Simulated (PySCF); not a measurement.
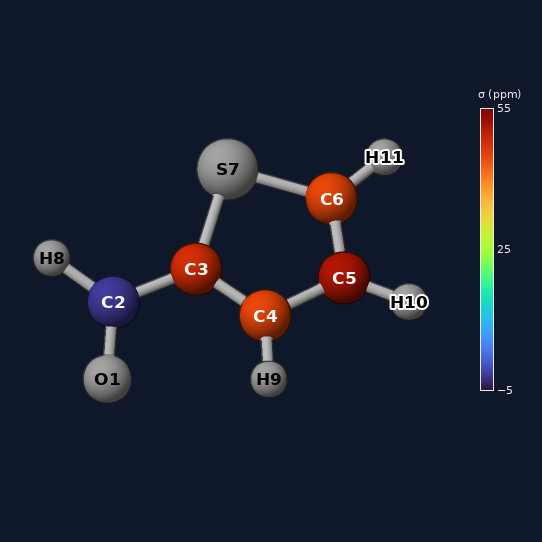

Atoms are coloured by their isotropic NMR shieldings (C only, the others grey). Geometry: a frame of a GFN2-xTB molecular-dynamics simulation, not a minimum. Method: GIAO PBE0/pcSseg-1 NMR shielding, non-relativistic, gas phase (PySCF 2.14.0).

Give the isotropic NMR shieldings of the C atoms atom by atom.

```tsv
atom	σ (ppm)
C2	−1.6
C3	48.0
C4	45.1
C5	51.0
C6	45.2
```

Cost: the PBE0/pcSseg-1 NMR shielding run behind this (11 atoms in its input) needed 37 s (wall time) on one thread (processor not recorded).
